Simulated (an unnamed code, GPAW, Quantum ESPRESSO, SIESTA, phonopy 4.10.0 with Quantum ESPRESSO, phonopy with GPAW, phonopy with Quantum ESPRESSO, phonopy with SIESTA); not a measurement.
## VSi (Pm-3m): frozen phonons in the unit cell

Aim: the zone-centre modes of VSi (Pm-3m) from the forces on displaced atoms, in more than one program.

Method: DFT PBE, plane waves, GBRV ultrasoft pseudopotentials (first level), in Quantum ESPRESSO 7.5.

The structure was built from a prototype and need not be the compound's stable phase.

## 1. Set-up

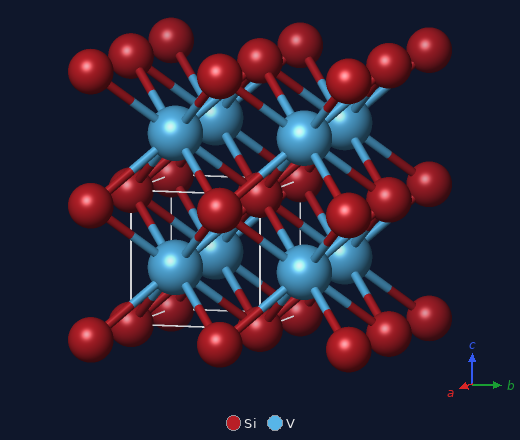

The starting structure, seen slightly off an axis (silicon red, vanadium blue). 2×2×2 cells are drawn. Some periodic images of atoms are drawn too.

Structure file:

```cif
data_structure
_symmetry_space_group_name_H-M 'Pm-3m'
_symmetry_Int_Tables_number 221
_cell_length_a 3.0098
_cell_length_b 3.0098
_cell_length_c 3.0098
_cell_angle_alpha 90.000
_cell_angle_beta 90.000
_cell_angle_gamma 90.000
_cell_volume 27.27
loop_
_atom_site_label
_atom_site_type_symbol
_atom_site_symmetry_multiplicity
_atom_site_Wyckoff_symbol
_atom_site_fract_x
_atom_site_fract_y
_atom_site_fract_z
_atom_site_occupancy
Si1 Si 1 a 0.00000 0.00000 0.00000 1
V1 V 1 b 0.50000 0.50000 0.50000 1
```

## 2. A first look

A cheap run with smearing and empty bands tells whether the crystal has a gap, which sets the smearing width and the k meshes later on.

This step: DFT PBE, scalar-relativistic, plane waves, PAW; PAW set soft_1 (unnamed code).

The input, input.yaml:

```yaml
crystal:
  lattice:
    - [3.00978288, 0.0, 0.0]
    - [0.0, 3.00978288, 0.0]
    - [0.0, 0.0, 3.00978288]
  atoms:
    - { symbol: Si, position: [0.0, 0.0, 0.0] }
    - { symbol: V, position: [0.5, 0.5, 0.5] }
kpoints:
  mp_grid: { grid: [6, 6, 6] }
hamiltonian:
  xc: pbe
  pseudopotentials: { kind: paw, paw: { folder: soft_1 } }
scf:
  occupations: { method: gaussian, width: 0.1 }
output:
  forces: true
  stress: true
  eigenvalues: true
```

Run with:

```
dft run input.yaml --threads 2 --pin off --max-ram 5120MiB --backend cpu --events-out ev --progress --plain --runs-dir out
```

Numbers of over 12 decimals in the logs are rounded to 6 here.

Output:

```text
Engine: dft, aarch64-unknown-linux-gnu
Pseudopotentials: kind: paw
Pseudopotential: Si, paw, valence charge 4, recommended cutoff 420 eV (normal), soft_1/Si.paw
Pseudopotential: V, paw, valence charge 13, recommended cutoff 420 eV (normal), soft_1/V.paw
Functional definition: PBE
  parameter kappa = 0.804
  parameter beta = 0.066725
  exchange = pbe_x(kappa = kappa, mu = beta*pi^2/3)
  correlation = pbe_c(beta = beta)
Crystal: 2 atoms, lattice volume = 27.265 Å³
Basis set: ecut = 420 eV, 515 PW (Γ), exchange–correlation on 48×48×48 points (8 copies of the dense FFT grid, shifted against one another)
Bands: 13, of which v1, the nominal top of the filled ones, is band 9 counted from 1 (8 counted from 0)
Symmetry: 48 space group operations
Space group: Pm-3m (ITA 221), of the structure as read, at distance tolerance 3.0e-5 Å
k-points: 20 of 216
Non-local potential: Si, projectors of the file, l = 0: 2, l = 1: 2, l = 2: 1
[...]
E_aug_tail   = 0.001076  (compensation charges beyond the density's cutoff)
  E_ewald      = -1455.142196
  E_smearing   = -0.004741  (= −TS)
  E_closure    = 0.000000  (closes the sum)
  Σ components = -3548.460988   (vs F -3548.460988, Δ=0.00e0)
--- Forces (eV/Å), atoms counted from 1 ---
  atom   1  Si    -0.00000000     0.00000000    -0.00000000
  atom   2  V      0.00000000     0.00000000     0.00000000
  max |Σ_I F_I| component: 2.25e-29 eV/Å
--- Stress (GPa, compression-positive) ---
       -6.319791       0.000000       0.000000
        0.000000      -6.319791       0.000000
        0.000000       0.000000      -6.319791
  P = ⅓ Tr σ = -6.3198 GPa (-63.198 kbar)
--- Band table (eV; the first three rows and the last of 20) ---
  k-point 0: bands = [... 5 lower, 11.9957, 11.9957, 15.2964, 15.2964, 15.2964, 16.8524, 16.8524, 16.8524]
  k-point 1: bands = [... 5 lower, 11.3609, 12.2085, 14.4537, 14.4537, 15.3525, 15.9326, 18.0434, 18.0434]
  k-point 2: bands = [... 5 lower, 9.1520, 12.6976, 13.5751, 13.5751, 15.4676, 16.0418, 20.0301, 20.0301]
  k-point 19: bands = [... 5 lower, 9.4613, 9.4613, 11.1004, 16.3638, 16.3638, 16.7722, 16.7722, 16.7722]
[key lines of the parts left out:]
SCF converged after 6 iterations
Free energy (F): -3548.460988 eV
Fermi energy:    14.033675 eV
```

Wall time 0.4 s (2 threads of Arm Neoverse V2, shared host); peak memory 0.26 GiB; 0.68 s of CPU time.

Worked out from the results:

| Quantity | Value |
| --- | --- |
| pressure | -6.320 GPa |
| volume per atom | 13.63 Å³ |
| gap on the k-mesh | 0 eV |

No gap opens on this mesh, so smearing is kept; the start stands at -6.3 GPa.

## 3. Relaxing the cell, Quantum ESPRESSO PBE

A level has its own equilibrium cell, which is sought here; levels that aren't relaxed below take the first one's cell. Plane waves with GBRV ultrasoft potentials: the basis doesn't move with the atoms and converges with the cutoff.

This step: DFT PBE, plane waves, GBRV ultrasoft pseudopotentials (Quantum ESPRESSO 7.5).

The input, relax.py:

```python
import os
import numpy as np
from ase.io import read, write
from ase.calculators.espresso import Espresso, EspressoProfile
from ase.constraints import FixSymmetry
from ase.optimize import BFGS
from ase.filters import FrechetCellFilter

def calculator(label):
    return Espresso(profile=EspressoProfile(command='mpirun -n 2 pw.x -nk 2', pseudo_dir=os.path.abspath('pseudo')), directory=label,
                    pseudopotentials={'Si': 'Si.upf', 'V': 'V.upf'}, kpts=(14, 14, 14),
                    input_data=dict(ecutwfc=54.0, ecutrho=324.0, occupations='smearing', smearing='fd', degauss=0.00735, conv_thr=1e-10,
                                    mixing_beta=0.7, electron_maxstep=200, tprnfor=True, tstress=True))

atoms = read('POSCAR')
atoms.set_constraint(FixSymmetry(atoms, symprec=1e-3))
atoms.calc = calculator('relax')
opt = BFGS(FrechetCellFilter(atoms), trajectory='relax.traj')
if not opt.run(fmax=0.002, steps=80):
    raise RuntimeError('relaxation not converged')
print('cell', atoms.cell.cellpar().round(4), 'volume per atom', round(atoms.get_volume() / len(atoms), 4))
```

The input, POSCAR:

```
Si V 
 1.0000000000000000
     3.0097828799999999    0.0000000000000000    0.0000000000000000
     0.0000000000000000    3.0097828799999999    0.0000000000000000
     0.0000000000000000    0.0000000000000000    3.0097828799999999
 Si  V  
   1   1
Direct
  0.0000000000000000  0.0000000000000000  0.0000000000000000
  0.5000000000000000  0.5000000000000000  0.5000000000000000
```

Run with:

```
python relax.py
```

Output:

```text
[clock times left out]
Step          Energy          fmax
BFGS:    0    -2104.664572        0.484750
BFGS:    1    -2104.673296        0.355693
BFGS:    2    -2104.683057        0.017744
BFGS:    3    -2104.683083        0.000289
cell [ 2.9722  2.9722  2.9722 90.     90.     90.    ] volume per atom 13.1287
```

Relaxation path:

| step | energy less that of the first step (eV) | volume (Å³) |
| --- | --- | --- |
| 1 | 0.0000 | 27.27 |
| 2 | -0.0087 | 26.98 |
| 3 | -0.0185 | 26.22 |
| 4 | -0.0185 | 26.26 |

| conventional cell, symmetrised | before | after | change |
| --- | --- | --- | --- |
| a (Å) | 3.010 | 2.972 | -1.2 % |
| b (Å) | 3.010 | 2.972 | -1.2 % |
| c (Å) | 3.010 | 2.972 | -1.2 % |
| volume (Å³/atom) | 13.63 | 13.13 | -3.7 % |

The relaxed structure:

```cif
data_structure
_symmetry_space_group_name_H-M 'P 1'
_symmetry_Int_Tables_number 1
_cell_length_a 2.9722
_cell_length_b 2.9722
_cell_length_c 2.9722
_cell_angle_alpha 90.000
_cell_angle_beta 90.000
_cell_angle_gamma 90.000
_cell_volume 26.26
loop_
_atom_site_label
_atom_site_type_symbol
_atom_site_fract_x
_atom_site_fract_y
_atom_site_fract_z
_atom_site_occupancy
Si1 Si 0.00000 0.00000 0.00000 1
V2 V 0.50000 0.50000 0.50000 1
```

Numbers from this step:

| Item | Value |
| --- | --- |
| volume per atom | 13.13 Å³ |

The cutoff is raised for this step, since the stress converges more slowly than the forces and a low one would shrink the cell.

## 4. Displaced cells, Quantum ESPRESSO PBE (own cell)

At the zone centre all cells move alike, so single atoms of the unit cell are moved, by 0.02 Å along the few directions that symmetry leaves unlike.

The input, forces.py:

```python
import os
import numpy as np
from ase.io import read, write
from ase.calculators.espresso import Espresso, EspressoProfile
from glob import glob

def calculator(label):
    return Espresso(profile=EspressoProfile(command='mpirun -n 2 pw.x -nk 2', pseudo_dir=os.path.abspath('pseudo')), directory=label,
                    pseudopotentials={'Si': 'Si.upf', 'V': 'V.upf'}, kpts=(14, 14, 14),
                    input_data=dict(ecutwfc=40.0, ecutrho=240.0, occupations='smearing', smearing='fd', degauss=0.00735, conv_thr=1e-10,
                                    mixing_beta=0.7, electron_maxstep=200, tprnfor=True, tstress=False))

forces = []
for name in sorted(glob('POSCAR-*')):
    atoms = read(name, format='vasp')
    atoms.calc = calculator(name.replace('POSCAR', 'disp'))
    forces.append(atoms.get_forces())
    print(name, 'energy', round(atoms.get_potential_energy(), 6), 'eV  largest force', round(float(abs(forces[-1]).max()), 5), 'eV/A', flush=True)
np.save('forces.npy', np.array(forces))
```

The input, POSCAR:

```
Si V 
 1.0000000000000000
     2.9722400999999992    0.0000000000000000    0.0000000000000000
     0.0000000000000000    2.9722400999999992    0.0000000000000000
     0.0000000000000000    0.0000000000000000    2.9722400999999992
 Si  V  
   1   1
Direct
  0.0000000000000000  0.0000000000000000  0.0000000000000000
  0.5000000000000000  0.5000000000000000  0.5000000000000000
```

The input, displace.py:

```python
import phonopy
from phonopy.interface.calculator import read_crystal_structure, write_supercells_with_displacements

cell, info = read_crystal_structure('POSCAR', interface_mode='vasp')
ph = phonopy.Phonopy(cell, supercell_matrix=[1, 1, 1], primitive_matrix='P')
ph.generate_displacements(distance=0.02)
write_supercells_with_displacements('vasp', ph.supercell, ph.supercells_with_displacements)
ph.save('phonopy_disp.yaml')
print(len(ph.supercells_with_displacements), 'displaced supercells of', len(ph.supercell), 'atoms')
```

Run with:

```
python displace.py
python forces.py
```

Output:

```text
POSCAR-001 energy -2104.680381 eV  largest force 0.12136 eV/A
POSCAR-002 energy -2104.680382 eV  largest force 0.12129 eV/A
```

Hardware: 2 MPI ranks.

The largest force component is 0.12 eV/Å. The forces are taken at 40 Ry, well under the cutoff of the relaxation, so they carry a larger basis error.

## 5. Force constants by phonopy, Quantum ESPRESSO PBE (own cell)

Forces over shifts give the constants, symmetry fills in the rest, and the drift of the forces is removed so that the acoustic modes vanish at Γ.

The input, phonons.py:

```python
import numpy as np
import phonopy

ph = phonopy.load('phonopy_disp.yaml', produce_fc=False, is_nac=False)
f = np.load('forces.npy')
ph.forces = f - f.mean(axis=1, keepdims=True)
ph.produce_force_constants()
ph.symmetrize_force_constants()
ph.run_qpoints([[0, 0, 0]])
print('THz', np.round(ph.qpoints.frequencies[0], 3))
ph.set_irreps([0, 0, 0], degeneracy_tolerance=0.05)
ph.show_irreps()
```

Run with:

```
python phonons.py
```

Output:

```text
THz [-0.    -0.    -0.     9.049  9.049  9.049]

-------------------------------
  Irreducible representations
-------------------------------
q-point: [0. 0. 0.]
Point group: m-3m
Point group at q-point: m-3m

Original rotation matrices:

     1         2         3         4         5         6
 --------  --------  --------  --------  --------  --------
  1  0  0  -1  0  0   0 -1  0   0  1  0  -1  0  0   1  0  0
  0  1  0   0 -1  0   1  0  0  -1  0  0   0 -1  0   0  1  0
  0  0  1   0  0 -1   0  0  1   0  0 -1   0  0  1   0  0 -1

     7         8         9        10        11        12
 --------  --------  --------  --------  --------  --------
  0  1  0   0 -1  0   1  0  0  -1  0  0   0 -1  0   0  1  0
 -1  0  0   1  0  0   0 -1  0   0  1  0  -1  0  0   1  0  0
  0  0  1   0  0 -1   0  0 -1   0  0  1   0  0 -1   0  0  1

    13        14        15        16        17        18
 --------  --------  --------  --------  --------  --------
 -1  0  0   1  0  0   0  1  0   0 -1  0   0  0  1   0  0 -1
  0  1  0   0 -1  0   1  0  0  -1  0  0   1  0  0  -1  0  0
  0  0 -1   0  0  1   0  0 -1   0  0  1   0  1  0   0 -1  0

    19        20        21        22        23        24
 --------  --------  --------  --------  --------  --------
  0  0  1   0  0 -1   0  0  1   0  0 -1   0  0  1   0  0 -1
  0 -1  0   0  1  0  -1  0  0   1  0  0   0  1  0   0 -1  0
  1  0  0  -1  0  0   0 -1  0   0  1  0  -1  0  0   1  0  0

    25        26        27        28        29        30
 --------  --------  --------  --------  --------  --------
  0  0 -1   0  0  1   0  0 -1   0  0  1   0  0 -1   0  0  1
  1  0  0  -1  0  0   0 -1  0   0  1  0  -1  0  0   1  0  0
  0 -1  0   0  1  0  -1  0  0   1  0  0   0  1  0   0 -1  0

    31        32        33        34        35        36
 --------  --------  --------  --------  --------  --------
  0  0 -1   0  0  1   0  1  0   0 -1  0   1  0  0  -1  0  0
[...]
37        38        39        40        41        42
 --------  --------  --------  --------  --------  --------
[...]
43        44        45        46        47        48
 --------  --------  --------  --------  --------  --------
[...]
Transformation matrix:

 1.000  0.000  0.000
 0.000  1.000  0.000
 0.000  0.000  1.000

Rotation matrices after transformation matrix:

     E         i        C4        S4       C4^2       sgh
 --------  --------  --------  --------  --------  --------
[...]
C4        S4       C4^2       sgh       C2        sgd
 --------  --------  --------  --------  --------  --------
[...]
C4^2       sgh       C2        sgd       C3        S6
 --------  --------  --------  --------  --------  --------
[...]
C2        sgd       C3        S6        C4        S4
 --------  --------  --------  --------  --------  --------
[...]
C3        S6        C2        sgd       C3        S6
 --------  --------  --------  --------  --------  --------
[...]
C4        S4        C3        S6        C4        S4
 --------  --------  --------  --------  --------  --------
[...]
0  1  0   0 -1  0   0  0  1   0  0 -1   0  0  1   0  0 -1
  1  0  0  -1  0  0   1  0  0  -1  0  0   0 -1  0   0  1  0

    C3        S6        C2        sgd       C3        S6
 --------  --------  --------  --------  --------  --------
  0 -1  0   0  1  0  -1  0  0   1  0  0   0 -1  0   0  1  0
  0  0  1   0  0 -1   0  0  1   0  0 -1   0  0 -1   0  0  1
 -1  0  0   1  0  0   0  1  0   0 -1  0   1  0  0  -1  0  0

    C2        sgd       C3        S6        C4        S4
 --------  --------  --------  --------  --------  --------
 -1  0  0   1  0  0   0  1  0   0 -1  0   1  0  0  -1  0  0
  0  0 -1   0  0  1   0  0 -1   0  0  1   0  0 -1   0  0  1
  0 -1  0   0  1  0  -1  0  0   1  0  0   0  1  0   0 -1  0

Character table:

  1 (  -0.000): T1u
    ( 3,   0.0) ( 3, 180.0) ( 1,   0.0) ( 1, 180.0) ( 1, 180.0) ( 1,   0.0)
    ( 1,   0.0) ( 1, 180.0) ( 1, 180.0) ( 1,   0.0) ( 1, 180.0) ( 1,   0.0)
    ( 1, 180.0) ( 1,   0.0) ( 1, 180.0) ( 1,   0.0) ( 0,   0.0) ( 0,   0.0)
    ( 1, 180.0) ( 1,   0.0) ( 0,   0.0) ( 0,   0.0) ( 1,   0.0) ( 1, 180.0)
    ( 0,   0.0) ( 0,   0.0) ( 1, 180.0) ( 1,   0.0) ( 0,   0.0) ( 0,   0.0)
    ( 1,   0.0) ( 1, 180.0) ( 0,   0.0) ( 0,   0.0) ( 1,   0.0) ( 1, 180.0)
    ( 0,   0.0) ( 0,   0.0) ( 1, 180.0) ( 1,   0.0) ( 0,   0.0) ( 0,   0.0)
    ( 1, 180.0) ( 1,   0.0) ( 0,   0.0) ( 0,   0.0) ( 1,   0.0) ( 1, 180.0)

  4 (   9.049): T1u
    ( 3,   0.0) ( 3, 180.0) ( 1,   0.0) ( 1, 180.0) ( 1, 180.0) ( 1,   0.0)
    ( 1,   0.0) ( 1, 180.0) ( 1, 180.0) ( 1,   0.0) ( 1, 180.0) ( 1,   0.0)
    ( 1, 180.0) ( 1,   0.0) ( 1, 180.0) ( 1,   0.0) ( 0,   0.0) ( 0,   0.0)
    ( 1, 180.0) ( 1,   0.0) ( 0,   0.0) ( 0,   0.0) ( 1,   0.0) ( 1, 180.0)
    ( 0,   0.0) ( 0,   0.0) ( 1, 180.0) ( 1,   0.0) ( 0,   0.0) ( 0,   0.0)
    ( 1,   0.0) ( 1, 180.0) ( 0,   0.0) ( 0,   0.0) ( 1,   0.0) ( 1, 180.0)
    ( 0,   0.0) ( 0,   0.0) ( 1, 180.0) ( 1,   0.0) ( 0,   0.0) ( 0,   0.0)
    ( 1, 180.0) ( 1,   0.0) ( 0,   0.0) ( 0,   0.0) ( 1,   0.0) ( 1, 180.0)
```

Worked out from the results:

```yaml
highest_optical_zone_centre_mode_no_lo_to_term: 301.9 cm⁻¹
lowest_optical_zone_centre_mode: 301.9 cm⁻¹
```

No LO-TO term; unit eigenvectors of the mass-weighted matrix. Modes at Γ, with each element's share of the kinetic energy:

| mode | frequency (cm⁻¹) | symmetry | Si % | V % |
| --- | --- | --- | --- | --- |
| 1 | 0.0 | T1u | 36 | 64 |
| 2 | 0.0 | T1u | 36 | 64 |
| 3 | 0.0 | T1u | 36 | 64 |
| 4 | 301.9 | T1u | 64 | 36 |
| 5 | 301.9 | T1u | 64 | 36 |
| 6 | 301.9 | T1u | 64 | 36 |

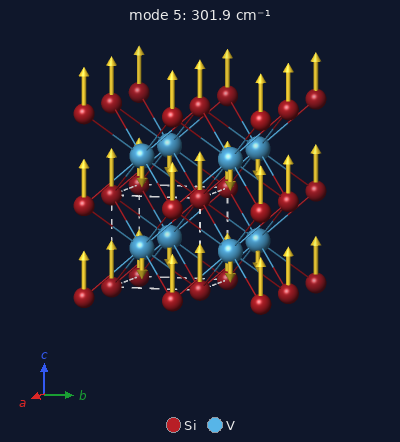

Displacement patterns of mode 5 at Γ; arrows are exaggerated. 2×2×2 cells are drawn. Some periodic images of atoms are drawn too.

The lowest optical mode at Γ lies at 302 cm⁻¹.

## 6. Displaced cells, GPAW PBE

Plane waves don't move with the atoms and converge with the cutoff; the PAW setups add fixed atomic parts.

This step: DFT PBE, scalar-relativistic, plane waves, GPAW PAW setups (GPAW 26.7.0).

The input, forces.py:

```python
import os
import numpy as np
from ase.io import read, write
from gpaw import GPAW, PW, FermiDirac
from glob import glob
from ase.parallel import parprint, world

def calculator(label):
    return GPAW(mode=PW(600), xc='PBE', kpts={'size': (14, 14, 14), 'gamma': True}, occupations=FermiDirac(0.1),
                convergence={'forces': 1e-4, 'density': 1e-7}, maxiter=200, txt=label + '.txt')

forces = []
for name in sorted(glob('POSCAR-*')):
    atoms = read(name, format='vasp')
    atoms.calc = calculator(name.replace('POSCAR', 'disp'))
    forces.append(atoms.get_forces())
    parprint(name, 'energy', round(atoms.get_potential_energy(), 6), 'eV  largest force', round(float(abs(forces[-1]).max()), 5), 'eV/A', flush=True)
if world.rank == 0:
    np.save('forces.npy', np.array(forces))
```

POSCAR is that of step 4.

displace.py is that of step 4.

Run with:

```
python displace.py
mpirun -n 2 gpaw python forces.py
```

Output:

```text
POSCAR-001 energy -14.131601 eV  largest force 0.12446 eV/A
POSCAR-002 energy -14.131601 eV  largest force 0.12446 eV/A
```

Hardware: 2 MPI ranks.

Numbers from this step:

```
net force left over, by displaced cell : 0, 0 eV/Å
```

The largest force component is 0.12 eV/Å.

(Part 1 of 2 ends here.)

[Host names and launcher messages were left out of these logs when they were recorded.]

[Logs are printed without paths, hosts, clocks, repeated set-up lines and the standing remarks that a program may print on its own settings, such as how far it seeks lower states.]

[Hosts, paths, dates, database ids (printed as entryN), source tags and the programs' standing remarks are cut or masked in the printed files.]
